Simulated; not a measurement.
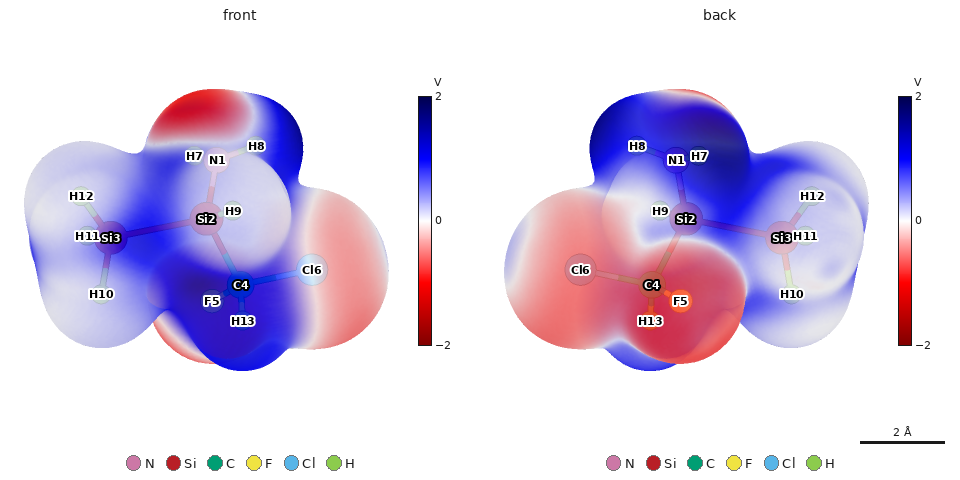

*CH$_{7}$ClFNSi$_{2}$. The electrostatic potential painted on the density surface at 0.002 e/bohr³, seen from the front and from behind; the colour scale runs from red (negative) to blue (positive).*

All numbers below come from RKS B3LYP-D4/def2-SVP.

```xyz
13

N    -1.0349   -1.2579    1.0267
Si   -0.0159    0.0905    0.6665
Si    1.8277   -0.6760   -0.5724
C    -0.8626    1.4333   -0.4281
F    -1.0277    0.9392   -1.7015
Cl   -2.4868    1.8385    0.2720
H    -1.2064   -1.9514    0.3044
H    -1.8762   -1.1040    1.5776
H     0.3538    0.7899    1.9296
H     2.5664    0.4813   -1.1595
H     1.3419   -1.5470   -1.6834
H     2.7646   -1.4634    0.2817
H    -0.3237    2.3923   -0.4987
```

Q: Which sites attract a positive test charge, and which a negative one?

A: A positive charge is drawn to the negative regions and a negative charge to the positive ones. The most negative region (about −1.0 V) lies over N1, the most positive (about +1.7 V) over H7 and H8. Cl6 shows a σ-hole: about +0.2 V at the tip opposite its bond, against about −0.3 V on its flanks. N1 is a likely acceptor of a hydrogen bond.

Time and hardware: the B3LYP-D4/def2-SVP relaxation behind this (13 atoms in its input) needed 36 s of wall time on 2 threads of AMD EPYC 9R45 (Zen 5), with a peak memory of 0.37 GiB. Command: `dft run input.yaml --threads 2 --pin off --max-ram 3072MiB --backend cpu --events-out ev --progress --plain --runs-dir out`. The host was shared with other jobs. The program was a development build.
